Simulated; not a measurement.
Molecular dynamics, with input and output: C₂₂H₁₄S (part 4 of 4)

C₂₂H₁₄S, SMILES Sc1ccc(C#Cc2ccc(C#Cc3ccccc3)cc2)cc1; RKS BLYP/def2-SVP. The geometry comes from this level: r2SCAN-D4/def2-SVP.

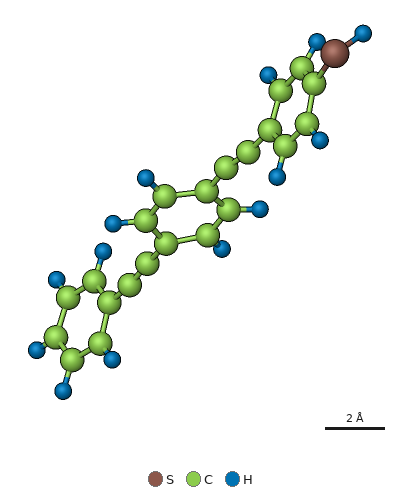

*The geometry at step 21 of the log (ball-and-stick view, seen at a tilt).*

Trajectory as extended XYZ, continued
```
37
Properties=species:S:1:pos:R:3:forces:R:3 step=18 time_fs=36.0 energy=-33843.46030 temperature=340.0
S     9.7757    0.4878    0.2335    0.8539   0.0735  -0.1122
C     8.0391    0.3934    0.0475   -1.2947  -1.3691  -0.5031
C     7.1740    1.4779   -0.1310    0.7964   2.6295  -0.1958
C     5.7910    1.4260   -0.0745   -0.7252  -0.0911  -0.6429
C     5.1740    0.1492    0.0373    0.4707   1.3134   0.1002
C     3.7921    0.0734    0.0846   -1.7823   0.0057   0.1754
C     2.5659    0.1311    0.1600   -0.8984  -0.2203  -0.1275
C     1.1152    0.0251    0.0888    2.0606   0.1346   0.9130
C     0.3292    0.0103    1.2452   -0.6427   0.6011   1.4584
C    -1.0878   -0.1515    1.2105    1.4273  -0.1537   0.0501
C    -1.7527   -0.3447   -0.0089    0.6460   0.7349  -1.1555
C    -3.1886   -0.3199   -0.1401    0.6298  -0.8430   0.2076
C    -4.4115   -0.4746   -0.1898    1.1209   0.7073  -0.1348
C    -5.8092   -0.3724   -0.1884   -1.2271  -0.0219  -0.6162
C    -6.5013    0.8727   -0.2114    0.2575   0.4182   0.0708
C    -7.8755    0.9034   -0.0001   -1.3120   1.1059  -0.5337
C    -8.6917   -0.2562    0.0910    1.7845   0.3750  -0.2367
C    -7.9936   -1.4799   -0.0286   -1.1005  -0.6672   0.1476
C    -6.6047   -1.5537   -0.2074    0.9005  -0.5161   0.6630
C    -0.8926   -0.2912   -1.1614   -1.6884   0.7392  -2.0514
C     0.4943   -0.0753   -1.1319   -0.8266  -0.5715  -2.8175
C     5.9949   -0.9596    0.0973   -0.2453  -1.8574  -0.0966
C     7.3731   -0.8636    0.0602    1.2959  -1.3579   1.0409
H     9.9885    1.4200   -0.7436    0.0562   0.0610   0.0973
H     7.6208    2.4838   -0.3444   -0.0949  -0.4345   0.3668
H     5.1179    2.3117   -0.2330    0.7419  -0.4359   0.2074
H     0.8948    0.3111    2.1631   -0.6994  -0.5762  -0.1086
H    -1.6946   -0.1378    2.0914   -0.3089   0.1548   1.1070
H    -6.0413    1.8614   -0.4502    0.3315  -0.6674   0.4433
H    -8.3130    1.9387   -0.0356   -0.1019  -0.7431   0.1550
H    -9.7775   -0.1996    0.1616   -0.2475  -0.0379   0.2058
H    -8.6245   -2.3864    0.0726    0.4242  -0.0759  -0.2553
H    -5.9890   -2.5021   -0.2590   -1.0266   0.5033   0.0690
H    -1.4567   -0.1910   -2.1642    0.9310  -0.5152   1.1166
H     1.0858   -0.0070   -2.1180   -0.7893  -0.0839   1.3222
H     5.5485   -1.9814    0.1519    0.1040   0.5246  -0.0018
H     7.8737   -1.8717    0.2058    0.1788   1.1571  -0.3276
37
Properties=species:S:1:pos:R:3:forces:R:3 step=19 time_fs=38.0 energy=-33843.26389 temperature=309.7
S     9.7742    0.4951    0.2378    0.8428  -0.3295   0.1838
C     8.0339    0.3841    0.0391   -0.6642  -1.2319  -0.4512
C     7.1900    1.4661   -0.1225   -0.2350   3.7814  -1.0292
C     5.7784    1.4363   -0.1024    1.6248  -2.5861   0.1618
C     5.1687    0.1449    0.0415    0.7896   1.4946  -0.1546
C     3.7817    0.0700    0.0742   -1.0524  -0.0371   0.3080
C     2.5611    0.1282    0.1705   -1.0654  -0.2339  -0.1431
C     1.1205    0.0158    0.0938    1.6940   0.2599   1.1511
C     0.3232    0.0001    1.2550   -0.4912   0.6989   1.0309
C    -1.0864   -0.1533    1.2014    0.2457  -0.3501   1.8274
C    -1.7554   -0.3660   -0.0025    0.5359   0.9711  -1.5857
C    -3.2002   -0.3178   -0.1463    0.7235  -0.9946   0.2772
C    -4.4268   -0.4742   -0.1911    2.1686   0.7093  -0.1904
C    -5.8065   -0.3687   -0.2003   -1.9556  -0.6051  -0.5053
C    -6.4998    0.8580   -0.2023    1.0026   2.4009  -0.2537
C    -7.8649    0.9178    0.0089   -1.4641  -0.0701  -0.3267
C    -8.6918   -0.2401    0.1044    2.8107   0.3407  -0.3222
C    -7.9986   -1.4729   -0.0134   -1.3320  -0.6430  -0.0386
C    -6.6101   -1.5534   -0.2200    0.5841  -0.0617   0.8012
C    -0.8809   -0.2946   -1.1520   -1.8761   0.5224  -1.3533
C     0.5046   -0.0696   -1.1349   -1.7828  -0.8594  -1.3629
C     6.0044   -0.9726    0.0944   -0.4441   0.6385  -0.0923
C     7.3699   -0.8634    0.0480    0.9126  -0.5801   0.7101
H    10.0361    1.3928   -0.7424   -0.0333   0.2606  -0.1592
H     7.6659    2.4741   -0.4342   -0.5206  -1.1050   0.8854
H     5.1640    2.2882   -0.1912   -0.7256   1.4442  -0.2434
H     0.8351    0.3199    2.1942   -0.4106  -0.6075  -0.1983
H    -1.7189   -0.1605    2.1232    0.5953   0.2200  -0.2227
H    -6.0079    1.8955   -0.4284   -0.2573  -1.8571   0.6475
H    -8.3036    1.9203    0.0026   -0.3163   0.1462   0.0697
H    -9.7552   -0.1632    0.1719   -1.0447  -0.0551   0.2796
H    -8.6644   -2.3680    0.0705    0.7107   0.0665  -0.2205
H    -5.9981   -2.4844   -0.2709   -0.8192   0.0667   0.0234
H    -1.4638   -0.2213   -2.1134    0.7685  -0.3853   0.3407
H     1.0366   -0.0344   -2.0956    0.1522   0.1079   0.1381
H     5.5697   -1.9343    0.1810   -0.6416  -1.3685   0.0274
H     7.8439   -1.8374    0.1135    0.9704  -0.1683  -0.0099
37
Properties=species:S:1:pos:R:3:forces:R:3 step=20 time_fs=40.0 energy=-33843.13586 temperature=283.0
S     9.7741    0.5024    0.2431    0.8371  -0.4652   0.1959
C     8.0283    0.3748    0.0296   -0.1671  -0.8782  -0.3650
C     7.2084    1.4664   -0.1154   -1.5225   3.2041  -1.4023
C     5.7688    1.4369   -0.1281    2.3288  -2.4102   0.5716
C     5.1659    0.1434    0.0444    0.7364   1.3795  -0.3707
C     3.7702    0.0668    0.0664   -0.4989  -0.0497   0.4215
C     2.5517    0.1221    0.1792   -0.6508  -0.2400  -0.1206
C     1.1287    0.0061    0.1038    0.7793   0.3418   0.8960
C     0.3154   -0.0065    1.2690   -0.4621   0.5180   0.0924
C    -1.0850   -0.1570    1.1954   -0.4547  -0.4776   2.5490
C    -1.7575   -0.3817   -0.0015    0.4221   1.1727  -1.6442
C    -3.2100   -0.3196   -0.1529    1.1104  -1.0514   0.3560
C    -4.4363   -0.4729   -0.1894    2.4653   0.6696  -0.2888
C    -5.8079   -0.3669   -0.2163   -2.3041  -0.9967  -0.3081
C    -6.4969    0.8526   -0.1924    0.9586   2.5233  -0.2022
C    -7.8602    0.9316    0.0138   -1.2323  -0.6558  -0.1732
C    -8.6825   -0.2235    0.1161    1.7412   0.2339  -0.2984
C    -8.0085   -1.4662   -0.0001   -0.7774  -0.4075  -0.2742
C    -6.6111   -1.5533   -0.2290   -0.5315   0.7985   0.9278
C    -0.8759   -0.2946   -1.1467   -0.9836   0.2737   0.4605
C     0.5101   -0.0667   -1.1419   -2.9124  -1.0187   1.5347
C     6.0133   -0.9842    0.0896   -1.3062   0.9738   0.0865
C     7.3670   -0.8647    0.0391    1.0052  -0.3336   0.4432
H    10.0788    1.3764   -0.7501   -0.1484   0.2079  -0.1549
H     7.6889    2.4214   -0.4918   -0.3402  -0.4212   0.9773
H     5.1792    2.3200   -0.1579   -0.6378   1.0955  -0.3172
H     0.7653    0.2994    2.2210    0.1109  -0.4138   0.1772
H    -1.7216   -0.1710    2.1432    0.8801   0.2455  -0.7876
H    -5.9740    1.8621   -0.3787   -0.2522  -1.4239   0.4865
H    -8.3164    1.9089    0.0412   -0.3566   0.7071   0.0108
H    -9.7672   -0.1280    0.1848   -0.2218  -0.1572   0.2412
H    -8.6833   -2.3497    0.0687    0.6575  -0.0540  -0.1486
H    -6.0381   -2.4697   -0.2779   -0.1596  -0.8047  -0.0505
H    -1.4367   -0.2585   -2.0478   -0.2845  -0.2262  -1.6138
H     0.9814   -0.0616   -2.0647    1.4913   0.2253  -1.9878
H     5.5721   -1.9435    0.2095   -0.5548  -1.2482  -0.0686
H     7.8540   -1.8130    0.0216    1.2355  -0.8363   0.1486
37
Properties=species:S:1:pos:R:3:forces:R:3 step=21 time_fs=42.0 energy=-33843.28149 temperature=284.7
S     9.7755    0.5097    0.2492    0.8945  -0.3621  -0.0231
C     8.0260    0.3667    0.0210   -0.0161  -0.2568  -0.2897
C     7.2224    1.4760   -0.1110   -2.6534   1.2092  -1.1373
C     5.7637    1.4287   -0.1519    1.7309   0.0547   0.8585
C     5.1645    0.1457    0.0451    0.4301   0.9304  -0.4779
C     3.7587    0.0649    0.0621   -0.0659  -0.0326   0.4910
C     2.5403    0.1146    0.1849    0.0880  -0.2408  -0.0597
C     1.1385   -0.0048    0.1168   -0.3794   0.4249   0.4593
C     0.3043   -0.0099    1.2808   -0.2100   0.2604  -0.5598
C    -1.0838   -0.1628    1.1968   -0.5812  -0.5502   1.6076
C    -1.7610   -0.3947   -0.0071    0.4460   1.4090  -1.1056
C    -3.2158   -0.3241   -0.1573    1.5260  -1.0502   0.3793
C    -4.4392   -0.4702   -0.1894    1.9547   0.5736  -0.3862
C    -5.8162   -0.3722   -0.2330   -1.9523  -0.8875  -0.0568
C    -6.4895    0.8565   -0.1813   -0.3750   0.3652   0.1443
C    -7.8606    0.9426    0.0155   -0.9452   0.0700  -0.0578
C    -8.6675   -0.2094    0.1267    0.2725   0.1101  -0.2683
C    -8.0196   -1.4594    0.0122    0.1150  -0.0444  -0.5271
C    -6.6124   -1.5510   -0.2346   -1.3805   0.7419   0.9446
C    -0.8763   -0.2923   -1.1388   -0.8798   0.0670   0.3013
C     0.5080   -0.0660   -1.1441   -1.9488  -0.9997   1.0063
C     6.0182   -0.9915    0.0845   -2.2633  -0.5217   0.4129
C     7.3689   -0.8663    0.0307    1.6794  -1.5086   0.1758
H    10.1121    1.3677   -0.7678   -0.2837  -0.0180   0.0663
H     7.7003    2.3542   -0.5149    0.3024   1.1854   0.5184
H     5.1648    2.3934   -0.1372    0.5318  -1.0416  -0.3787
H     0.7032    0.2515    2.2527    0.5225  -0.1963   0.4692
H    -1.6909   -0.1683    2.1291    0.3306   0.1996  -0.1679
H    -5.9519    1.7715   -0.3083    0.7713   0.8853   0.0667
H    -8.3471    1.9259    0.0667    0.0760   0.1489  -0.0477
H    -9.7794   -0.1004    0.1952    0.6413  -0.2604   0.1981
H    -8.6826   -2.3343    0.0579    0.3301  -0.3682  -0.0391
H    -6.0863   -2.4852   -0.2894    0.1529  -0.9529  -0.0823
H    -1.4233   -0.3049   -2.0433   -0.4027  -0.1594  -1.7725
H     0.9788   -0.0796   -2.1057    0.8750   0.2268  -0.6322
H     5.5610   -2.0012    0.2310    0.1970   0.5129  -0.3515
H     7.9099   -1.8180   -0.0550    0.4692   0.0758   0.3214
37
Properties=species:S:1:pos:R:3:forces:R:3 step=23 time_fs=46.0 energy=-33843.30546 temperature=253.5
S     9.7809    0.5240    0.2611    0.7552  -0.2831  -0.2231
C     8.0274    0.3529    0.0073   -0.4084   1.0925  -0.2023
C     7.2220    1.5006   -0.1130   -1.5404   0.2222  -1.4468
C     5.7648    1.4184   -0.1890    2.2282   0.9646   1.1075
C     5.1601    0.1635    0.0411    0.2469  -0.6348  -0.4914
C     3.7433    0.0614    0.0608    0.0385   0.1572   0.5259
C     2.5203    0.0996    0.1907    1.5630  -0.2342   0.0482
C     1.1462   -0.0266    0.1434   -1.9905   0.5709  -0.6327
C     0.2833   -0.0157    1.2924    1.2481   0.0433   0.8869
C    -1.0787   -0.1845    1.2085   -0.9892  -0.4313  -0.1669
C    -1.7671   -0.4059   -0.0243    0.3743   1.5893   0.5734
C    -3.2151   -0.3313   -0.1534    1.8298  -0.9838   0.2794
C    -4.4322   -0.4601   -0.1942    0.1058   0.2649  -0.4996
C    -5.8422   -0.3991   -0.2582   -0.0786   0.6119   0.3378
C    -6.4864    0.8625   -0.1584    0.4621   0.7546   0.0205
C    -7.8685    0.9640    0.0144    0.1689   1.3836   0.2148
C    -8.6347   -0.1820    0.1446   -0.7476  -0.6600  -0.2844
C    -8.0334   -1.4420    0.0264    0.7716  -0.2047  -0.8104
C    -6.6275   -1.5442   -0.2444   -1.5614  -2.1334   0.6725
C    -0.8934   -0.2946   -1.1282   -1.4040  -0.4088  -3.1536
C     0.4959   -0.0704   -1.1438   -0.3602  -0.9713  -0.2091
C     6.0056   -1.0063    0.0805   -0.9938  -0.2450   0.3564
C     7.3857   -0.8823    0.0195    1.1731  -1.9951  -0.2606
H    10.1174    1.3299   -0.8078   -0.2765  -0.1257   0.2051
H     7.7535    2.3809   -0.5203   -0.3221   0.4435   0.8185
H     5.1978    2.3897   -0.1540    0.1755  -0.8400  -0.4659
H     0.6545    0.1405    2.3496    0.2399  -0.1672  -1.0821
H    -1.6096   -0.1528    2.1459   -0.6573   0.0186   0.5717
H    -5.8288    1.7542   -0.1832   -0.3292  -0.1065   0.0051
H    -8.3761    1.9567    0.1156    0.4440  -0.4227  -0.1631
H    -9.7263   -0.0752    0.2317   -0.0162  -0.1763   0.2291
H    -8.6645   -2.3417    0.0252    0.0961  -0.1060   0.1411
H    -6.1849   -2.5861   -0.3226   -0.2235   1.0597   0.0158
H    -1.4438   -0.4087   -2.1368    0.9239   0.2542   1.0367
H     1.0174   -0.0901   -2.1777   -0.4181   0.2032   1.7528
H     5.5707   -2.0336    0.2250    0.0947   0.7965  -0.3606
H     8.0279   -1.8037   -0.1548   -0.6225   0.6992   0.6533
37
Properties=species:S:1:pos:R:3:forces:R:3 step=24 time_fs=48.0 energy=-33843.35943 temperature=271.8
S     9.7859    0.5305    0.2683    0.4166  -0.5094   0.0543
C     8.0248    0.3482   -0.0001   -0.6030   1.4368  -0.1267
C     7.2140    1.5168   -0.1207   -0.2434   0.3258  -1.5726
C     5.7734    1.4201   -0.2013    3.2402  -1.2968   1.0755
C     5.1592    0.1685    0.0354    0.3034  -1.1218  -0.4837
C     3.7358    0.0595    0.0616    0.6097   0.2727   0.4424
C     2.5163    0.0947    0.1939    1.0952  -0.2655   0.0816
C     1.1389   -0.0367    0.1537   -1.9820   0.7031  -0.8959
C     0.2776   -0.0162    1.3035    1.3160  -0.2864   0.5657
C    -1.0802   -0.1972    1.2119   -1.7207  -0.1942   1.0492
C    -1.7646   -0.4030   -0.0323    0.2563   1.4843   0.9674
C    -3.2084   -0.3376   -0.1469    1.4635  -0.9322   0.1675
C    -4.4270   -0.4528   -0.1978   -0.4674   0.0911  -0.4967
C    -5.8573   -0.4129   -0.2650    0.9247   1.3848   0.4226
C    -6.4865    0.8637   -0.1506    1.4805   1.8455   0.0712
C    -7.8717    0.9815    0.0114    0.9079   0.4999   0.2495
C    -8.6196   -0.1714    0.1499   -0.4225  -0.9721  -0.3202
C    -8.0300   -1.4388    0.0247    0.1728  -0.3949  -0.7311
C    -6.6395   -1.5496   -0.2509   -1.7012  -1.8125   0.5797
C    -0.9027   -0.2970   -1.1414   -0.6889  -0.4160  -2.3986
C     0.4874   -0.0759   -1.1440   -0.7977  -0.9012   1.3905
C     5.9924   -1.0182    0.0810    0.6593   1.6390   0.0076
C     7.3984   -0.9015    0.0182   -0.1655  -0.3807  -0.1917
H    10.1050    1.2917   -0.8127   -0.1110   0.1360  -0.1370
H     7.7795    2.4475   -0.4928   -0.9779  -0.7015   1.0804
H     5.2454    2.3211   -0.1977   -1.3757   1.6735  -0.4205
H     0.6483    0.0908    2.3578    0.3210   0.0019  -0.8799
H    -1.6094   -0.1554    2.2086   -0.0463  -0.1124  -0.9803
H    -5.7690    1.7974   -0.1232   -1.4099  -1.5298  -0.1446
H    -8.3721    1.9432    0.1332    0.0678   0.3908  -0.1046
H    -9.6863   -0.0691    0.2720   -0.7954  -0.1104   0.2526
H    -8.6572   -2.3592    0.0235    0.2401   0.3741   0.1785
H    -6.2438   -2.5833   -0.3352    0.2509   0.4693  -0.0509
H    -1.4100   -0.4417   -2.1359    0.4214   0.2836   0.4779
H     0.9990   -0.0834   -2.1207    0.2654   0.1491   0.3721
H     5.5873   -2.0015    0.1928   -0.7196  -0.8623  -0.0803
H     8.0572   -1.7611   -0.1664   -0.1847  -0.3613   0.5290
37
Properties=species:S:1:pos:R:3:forces:R:3 step=25 time_fs=50.0 energy=-33843.39031 temperature=300.9
S     9.7923    0.5367    0.2760   -0.0065  -0.6997   0.3258
C     8.0186    0.3478   -0.0111   -0.5777   1.3506   0.0317
C     7.2056    1.5343   -0.1342    0.5151  -0.4332  -1.1286
C     5.7925    1.4194   -0.2104    1.9231  -0.8460   0.9390
C     5.1571    0.1684    0.0267    0.4260  -1.1949  -0.4387
C     3.7269    0.0606    0.0636    1.5032   0.3425   0.2855
C     2.5141    0.0900    0.1981   -0.0037  -0.3141   0.1053
C     1.1248   -0.0473    0.1603   -1.5019   0.8613  -0.8502
C     0.2770   -0.0166    1.3190    0.6627  -0.6922  -0.6153
C    -1.0876   -0.2094    1.2174   -1.4325   0.0955   1.6190
C    -1.7592   -0.3945   -0.0376    0.1922   1.3046   0.9908
C    -3.1974   -0.3473   -0.1411    0.6106  -0.8584   0.0325
C    -4.4226   -0.4451   -0.2038   -0.4615  -0.0832  -0.4265
C    -5.8701   -0.4239   -0.2673    1.4693   1.7393   0.4202
C    -6.4807    0.8688   -0.1461    1.1978   1.3913   0.1887
C    -7.8709    0.9999    0.0074    1.3285  -0.5060   0.2314
C    -8.6052   -0.1632    0.1521   -0.8262  -0.9224  -0.2042
C    -8.0234   -1.4368    0.0215   -0.3591  -0.1050  -0.5658
C    -6.6573   -1.5632   -0.2569   -1.4112   0.2064   0.5411
C    -0.9107   -0.2961   -1.1639    0.3914  -0.2161  -0.2021
C     0.4787   -0.0843   -1.1430   -1.5978  -0.8093   3.3403
C     5.9814   -1.0246    0.0813    1.4692   1.8996  -0.1586
C     7.4112   -0.9215    0.0176   -1.4017   1.3137  -0.0689
H    10.0896    1.2569   -0.8156    0.0721   0.3937  -0.5073
H     7.7667    2.4815   -0.4343   -0.8673  -0.6811   0.8022
H     5.2435    2.3204   -0.2658   -1.1012   1.2096  -0.3510
H     0.6517    0.0437    2.3420    0.6004   0.1830   0.0496
H    -1.6072   -0.1616    2.2527    0.1190  -0.2045  -1.7434
H    -5.7664    1.7878   -0.0671   -1.2168  -1.3713  -0.3220
H    -8.3700    1.9379    0.1428   -0.2284   1.0386  -0.0184
H    -9.6723   -0.0694    0.3269   -0.5673  -0.1066   0.1376
H    -8.6314   -2.3594    0.0330   -0.0663   0.2359   0.2008
H    -6.2894   -2.5507   -0.3433    0.9823  -1.2942  -0.2197
H    -1.3613   -0.4602   -2.1159   -0.6102   0.0748  -1.2137
H     0.9922   -0.0777   -2.0539    1.2773   0.1180  -1.5780
H     5.5777   -2.0039    0.1596   -0.8684  -1.1160   0.0195
H     8.0799   -1.7350   -0.1600    0.3654  -1.3045   0.3512
```

Summary

| quantity | value |
| --- | --- |
| outcome | finished |
| mean temperature over the second half | 305 K |
| trajectory | 25 steps, 50 fs |
| ensemble | nvt_langevin |
| temperature in the input | 500 K |
| time step | 2 fs |
| potential energy (last step) | −33843.3910 eV |
| SCF solution under orbital rotations (last step) | stable |
| largest force (length of the vector) (last step) | 3.790 eV/Å |
| dipole moment (last step) | 1.33 D |
| hardware | 2 CPU threads and a GPU, shared host |
| wall time | 2.3 min (CPU time 2.5 min) |
| peak memory | 1.1 GiB |

Remarks

So short a trajectory is not equilibrated. The logged temperature at the start can lie below the typed one, since it is counted over all degrees of freedom. The mean temperature stays far from the 500 K of the thermostat over the second half: the run isn't equilibrated.

Hardware: one NVIDIA H100 GPU, with 2 threads of AMD EPYC 7R13. The machine and GPU were shared with other jobs. The program was a development build.
